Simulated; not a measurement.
System: the neutral lawrencium atom, configuration [Rn] 5f14 7s2 7p1 (high spin). It sits in a hard spherical wall of radius 8 bohr. Level of theory: scalar-relativistic Kohn-Sham, LDA (Slater exchange, Perdew-Wang correlation), spin-polarised, spherical densities, finite nucleus. Computed with the in-house radial solver.

```
Z 103
configuration [Rn] 5f14 7s2 7p1 6d0 6f0
relativity scalar-relativistic
functional lda,pw
spin polarised
nucleus finite rms 5.9465 fm
wall 8 bohr
c 137.035999084
```

Launched within a batch that task.json describes:
```bash
python run_ks.py task.json out
```

Wanted: the electron density ρ(r) on a logarithmic scale.

The density falls from 5.8×10⁶ electrons/bohr³ at the inner end (r = 0.00049 bohr). The steps in the slope mark the shells; the radial density has its minima at 0.014, 0.063, 0.18 and 0.49 bohr. The wall forces the density to zero at its radius.

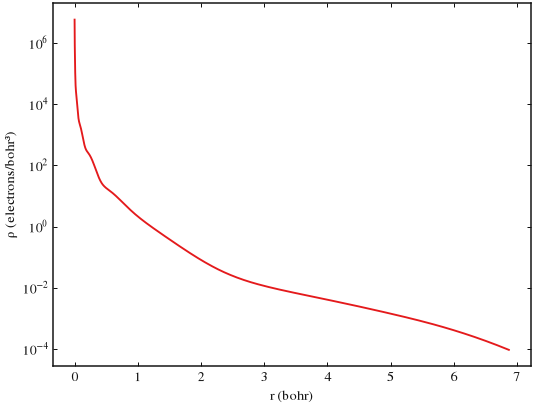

Cost: the run behind this took 0.39 s of wall time on one thread (processor not recorded).
